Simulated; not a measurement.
**Single-point calculation, with input and output: Zn3Cl**

Zn3Cl (P6₃/mmc, 8 atoms in the cell), computed with DFT PBE, scalar-relativistic, plane waves, PAW, no spin polarisation.

The structure was made by swapping elements on the sites of another compound; it need not be a known phase. It belongs to a series of runs on one base structure; here: Ni3Sn (D0_19) type (P6_3/mmc, No. 194). Figures and captions count atoms from 1; the log counts them from 0 in places.

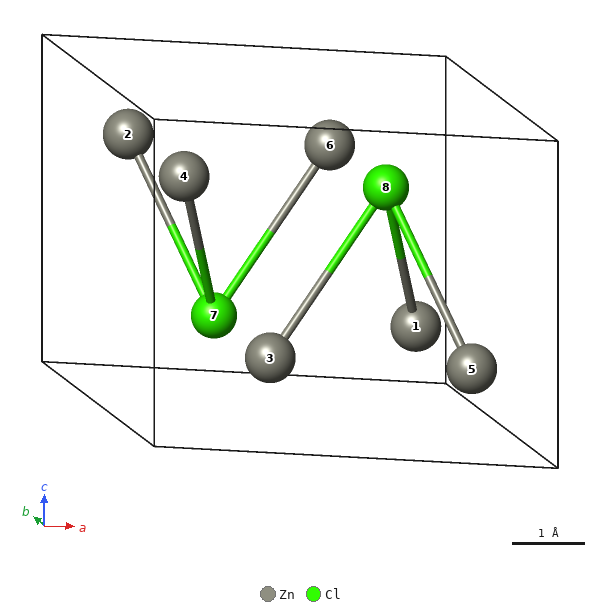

The input geometry (ball-and-stick view of the cell of the calculation, seen slightly off an axis; atoms are numbered from 1 in the order of the input).

Input:
```yaml
crystal:
  lattice:
    - [5.8363496254, 0.0, 0.0]
    - [-2.9181748127, 5.054427041, 0.0]
    - [0.0, 0.0, 4.6845710783]
  atoms:
    - { symbol: Zn, position: [0.833, 0.666, 0.25] }
    - { symbol: Zn, position: [0.167, 0.833, 0.75] }
    - { symbol: Zn, position: [0.334, 0.167, 0.25] }
    - { symbol: Zn, position: [0.167, 0.334, 0.75] }
    - { symbol: Zn, position: [0.833, 0.167, 0.25] }
    - { symbol: Zn, position: [0.666, 0.833, 0.75] }
    - { symbol: Cl, position: [0.3333333333, 0.6666666667, 0.25] }
    - { symbol: Cl, position: [0.6666666667, 0.3333333333, 0.75] }
basis:
  ecutwfc: 420
kpoints:
  mp_grid: { grid: [6, 6, 4] }
hamiltonian:
  xc: pbe
scf:
  occupations: { method: gaussian, width: 0.1 }
  lower_state_search: "off"
output:
  forces: true
  stress: true
  eigenvalues: true
```

Hardware: 1 thread of Intel Xeon @ 2.50GHz (Skylake/Cascade Lake), 192 GiB of memory available, shared host.

Command:
```bash
dft run input.yaml --threads 1 --pin off --max-ram 2560MiB --backend cpu --events-out ev --progress --plain --runs-dir out
```

The program's output:
```
Engine: dft, x86_64-unknown-linux-gnu
Pseudopotentials: kind: paw
Pseudopotential: Zn, paw, valence charge 12, recommended cutoff 420 eV (normal), Zn.paw
Pseudopotential: Cl, paw, valence charge 7, recommended cutoff 420 eV (normal), Cl.paw
Functional definition: PBE
  parameter kappa = 0.804
  parameter beta = 0.06672455060314922
  exchange = pbe_x(kappa = kappa, mu = beta*pi^2/3)
  correlation = pbe_c(beta = beta)
Crystal: 8 atoms, lattice volume = 138.192 Å³
Basis set: ecut = 420 eV, 2691 PW (Γ), exchange–correlation on 80×80×64 points (8 copies of the dense FFT grid, shifted against one another)
Bands: 52, of which v1, the nominal top of the filled ones, is band 43 counted from 1 (42 counted from 0)
Symmetry: 24 space group operations
Space group: P63/mmc (ITA 194), of the structure as read, at distance tolerance 5.2e-5 Å
k-points: 21 of 144
Non-local potential: Zn, projectors of the file, l = 0: 2, l = 1: 2, l = 2: 3, l = 3: 1
Non-local potential: Cl, projectors of the file, l = 0: 2, l = 1: 2, l = 2: 2
PAW form: soft (Blöchl's): semilocal exchange-correlation on the pseudo side does not see the compensation charge
PAW one-centre angular grid: Zn, 590 points (default); XC on 64 Gauss nodes
PAW one-centre angular grid: Cl, 110 points (default); XC on 64 Gauss nodes
Initial density: superposition of atomic densities (neutral atoms: chi_scale 0, normalization atom), corrected by the library's trained network
Initial wavefunctions: pseudopotential atomic-orbital guess
Functional: x = pbe(κ = 0.804, μ = 0.2195149727645171), c = pbe(β = 0.06672455060314922)
SCF iter   1: F=—  HF=-22071.423775 eV  |F-HF|=—  |Δ(HF+E_count)|=         —  Δρ=4.90e-3  dr2=6.98e-2  ethr=1.77e-3  ⟨swp⟩=10.3  Hψ=5348  notcnv=0  defer=8
preconditioner: auto → Kerker (q_TF=auto, 2.521 Å⁻¹)  [metal: Δε(μ)=0.073 eV  Ē_g=9.815 eV  σ=0.100 eV  W_gap=0.36  n_scr=32 (ndim 8)  ℏωp=29.3 eV  f_vac=0.000  D(μ)=4.26/eV (n_scr^D=26)]
SCF iter   2: F=—  HF=-22071.411140 eV  |F-HF|=—  |Δ(HF+E_count)|=   1.26e-2  Δρ=2.03e-3  dr2=1.48e-2  ethr=8.12e-5  ⟨swp⟩=1.0  Hψ=1261  notcnv=0  defer=8
SCF iter   3: F=—  HF=-22071.408572 eV  |F-HF|=—  |Δ(HF+E_count)|=   2.57e-3  Δρ=1.33e-3  dr2=2.90e-3  ethr=1.72e-5  ⟨swp⟩=3.0  Hψ=1881  notcnv=0  defer=8
SCF iter   4: F=—  HF=-22071.407853 eV  |F-HF|=—  |Δ(HF+E_count)|=   7.19e-4  Δρ=6.12e-4  dr2=8.08e-4  ethr=3.38e-6  ⟨swp⟩=2.0  Hψ=1748  notcnv=0  defer=8
SCF iter   5: F=—  HF=-22071.407603 eV  |F-HF|=—  |Δ(HF+E_count)|=   2.50e-4  Δρ=1.94e-4  dr2=5.22e-5  ethr=9.39e-7  ⟨swp⟩=2.0  Hψ=1786  notcnv=0  defer=8
SCF iter   6: F=—  HF=-22071.407636 eV  |F-HF|=—  |Δ(HF+E_count)|=   3.37e-5  Δρ=6.63e-5  dr2=5.71e-6  ethr=6.07e-8  ⟨swp⟩=2.0  Hψ=1958  notcnv=0  defer=8
SCF iter   7: F=—  HF=-22071.407636 eV  |F-HF|=—  |Δ(HF+E_count)|=   1.91e-7  Δρ=1.23e-5  dr2=2.63e-7  ethr=6.64e-9  ⟨swp⟩=2.0  Hψ=1950  notcnv=0  defer=8
SCF iter   8: F=-22071.407636 eV  HF=-22071.407636 eV  |F-HF|=1.36e-9  |Δ(HF+E_count)|=   3.16e-8  Δρ=2.81e-6  dr2=1.56e-8  ethr=1.16e-10  ⟨swp⟩=9.1  Hψ=4608  notcnv=0
SCF 1 converged in 8 iterations: F = -22071.407636 eV  dr2 = 1.56e-8
  greatest PAW one-centre occupation: 0.986 electrons in one spin orbital (limit 2), on the Zn atom at site 5 (counted from 0), in its partial waves of l = 2
```

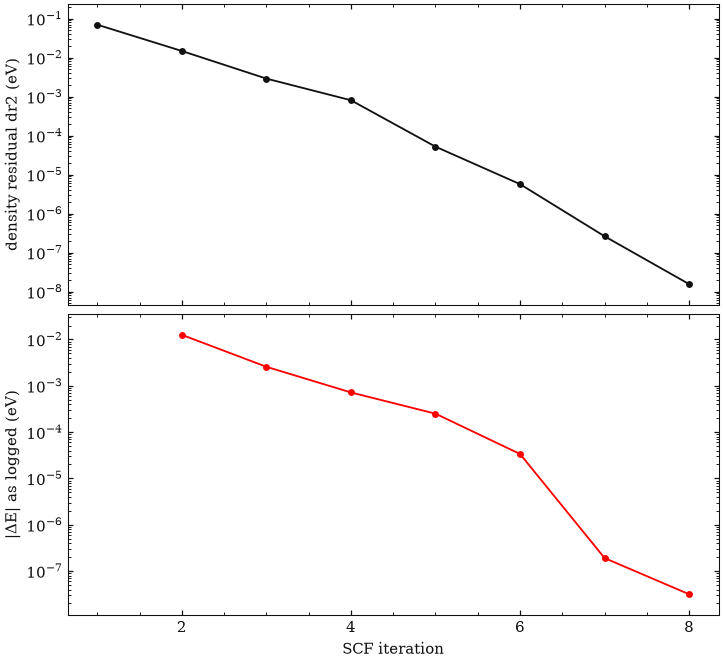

Convergence of the self-consistent field: density residual dr2 and size of the energy change against the SCF iteration. The residual falls at every step.

```
SCF converged after 8 iterations
Free energy (F): -22071.407636 eV
Harris-Foulkes:  -22071.407636 eV  (|F-HF|=1.36e-9)
Internal energy: -22071.383398 eV  (E = F + TS)
E sigma→0 (E₀):  -22071.395517 eV
Entropy (-TS):   -0.024239 eV (-3.030 meV/atom)
Fermi energy:    9.155273 eV
--- Per-component energies (eV) ---
  E_band       = 200.811679
  E_kinetic    = 1109.452261
  E_local      = -10308.522751  (includes V_loc(G=0)·N_el)
  E_nonlocal   = 3733.319209
  E_hartree    = 4289.973279
  E_xc         = -1036.722028
  E_vxc        = -554.044154  (∫ρ·V_xc dr)
  E_paw        = -12275.829957  (= ΣΔE_a)
  E_vpaw       = -2359.340493  (= ΣTr[D̂ρ^β])
  E_aug_tail   = -0.002047  (compensation charges beyond the density's cutoff)
  E_ewald      = -7583.051365
  E_smearing   = -0.024239  (= −TS)
  E_closure    = 0.000000  (closes the sum)
  Σ components = -22071.407636   (vs F -22071.407636, Δ=0.00e0)
--- Forces (eV/Å), atoms counted from 1 ---
  atom   1  Zn    -0.00000000     0.32430435     0.00000000
  atom   2  Zn    -0.28085581     0.16215217     0.00000000
  atom   3  Zn    -0.28085581    -0.16215217     0.00000000
  atom   4  Zn     0.00000000    -0.32430435     0.00000000
  atom   5  Zn     0.28085581    -0.16215217     0.00000000
  atom   6  Zn     0.28085581     0.16215217     0.00000000
  atom   7  Cl     0.00000000     0.00000000     0.00000000
  atom   8  Cl    -0.00000000    -0.00000000     0.00000000
  max |Σ_I F_I| component: 5.55e-17 eV/Å
--- Stress (GPa, compression-positive) ---
        6.871769       0.000000       0.000000
        0.000000       6.871769       0.000000
        0.000000       0.000000       7.245355
  P = ⅓ Tr σ = 6.9963 GPa (69.963 kbar)
--- Band table (eV; the first three rows and the last of 21) ---
  k-point 0: bands = ["-7.6746", "-7.2780", "1.3906", "1.4324", "1.5813", "1.5845", "1.5845", "1.6076", "1.6076", "1.7660", "1.7660", "1.8325", "1.8604", "1.9427", "1.9457", "1.9457", "1.9652", "1.9652", "1.9958", "2.0021", "2.0021", "2.1738", "2.1738", "2.2337", "2.2337", "2.2564", "2.2564", "2.2748", "2.2748", "2.3951", "2.4213", "2.4373", "2.4620", "3.2693", "3.2693", "3.5048", "4.0126", "4.0126", "4.8793", "6.7914", "7.7632", "7.7632", "7.8573", "10.6488", "10.7483", "10.7483", "11.1996", "12.3147", "12.3147", "13.7860", "13.7860", "14.3630"]
  k-point 1: bands = ["-7.5928", "-7.3099", "1.1722", "1.4823", "1.5674", "1.6152", "1.6152", "1.6518", "1.6518", "1.7216", "1.7254", "1.7254", "1.7844", "1.7844", "1.9134", "1.9343", "2.0759", "2.0759", "2.1245", "2.1383", "2.1383", "2.1691", "2.1691", "2.2158", "2.2158", "2.2380", "2.2380", "2.3203", "2.3894", "2.3894", "2.4130", "2.4329", "2.7191", "2.7915", "3.3277", "3.3277", "3.9309", "3.9309", "4.5486", "7.4923", "7.7608", "7.7608", "9.0612", "9.1287", "9.3282", "9.3282", "12.4349", "12.4349", "12.5755", "12.5755", "13.6656", "16.9021"]
  k-point 2: bands = ["-7.4261", "-7.4261", "1.1621", "1.1621", "1.6423", "1.6423", "1.6423", "1.6423", "1.7427", "1.7427", "1.7427", "1.7427", "1.7531", "1.7531", "2.0049", "2.0049", "2.1179", "2.1179", "2.1179", "2.1179", "2.1211", "2.1211", "2.2205", "2.2205", "2.2205", "2.2205", "2.3640", "2.3640", "2.3640", "2.3640", "2.4225", "2.4225", "2.4858", "2.4858", "3.6341", "3.6341", "3.6341", "3.6341", "5.6286", "5.6286", "8.0777", "8.0777", "8.0777", "8.0777", "10.5208", "10.5208", "12.2494", "12.2494", "12.2494", "12.2494", "14.9009", "14.9009"]
  k-point 20: bands = ["-7.3948", "-7.3948", "1.1912", "1.1912", "1.5857", "1.5857", "1.7054", "1.7054", "1.7699", "1.7699", "1.7785", "1.7785", "1.7876", "1.7876", "1.8169", "1.8169", "1.9351", "1.9351", "2.0519", "2.0519", "2.0529", "2.0529", "2.1117", "2.1117", "2.1693", "2.1693", "2.1728", "2.1728", "2.2835", "2.2835", "2.3745", "2.3745", "2.6688", "2.6688", "2.9273", "2.9273", "4.6952", "4.6952", "6.5408", "6.5408", "7.0212", "7.0212", "9.2820", "9.2820", "11.4938", "11.4938", "11.8547", "11.8547", "13.0469", "13.0469", "15.6019", "15.6019"]
```

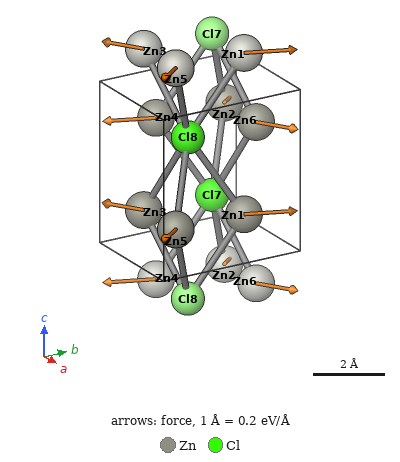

Forces on the atoms as orange arrows (ball-and-stick view of the cell of the calculation, seen slightly off an axis; neighbours outside the cell are drawn fainter; atoms are numbered from 1 in the order of the input). The largest act on all 6 Zn atoms (0.32 eV/Å). The geometry is not a stationary point of this energy.

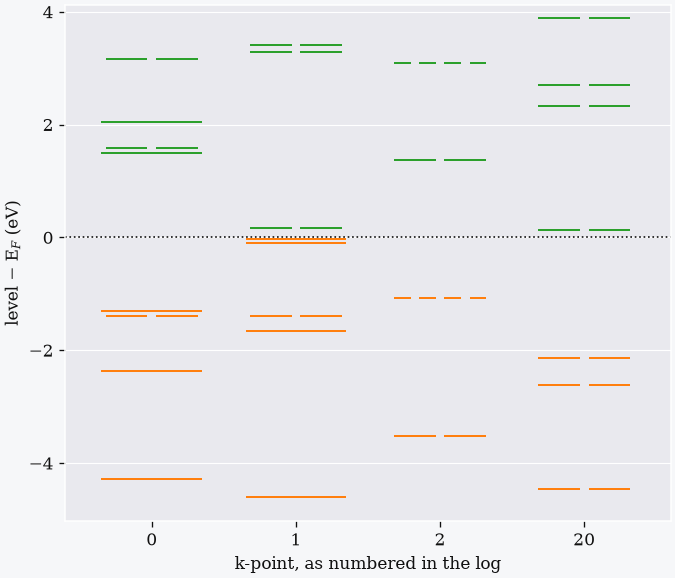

Kohn–Sham levels near the Fermi level (dotted) at the few k-points that the log prints; levels within 0.02 eV of each other stand side by side. The system is metallic on the full mesh.

Summary:

```tsv
quantity	value
outcome	converged
space group (tolerance 0.01 Å)	P6₃/mmc (194)
electrons treated	86
free energy	−22071.4076 eV
Fermi energy	9.155 eV
gap on the k-point mesh	none (metallic)
pressure	7.00 GPa
largest force (length of the vector)	0.324 eV/Å
wall time	21 s
peak memory	0.49 GiB
```

Notes:

The cell is under a pressure of 7.0 GPa at this level, so it is not at its equilibrium volume.
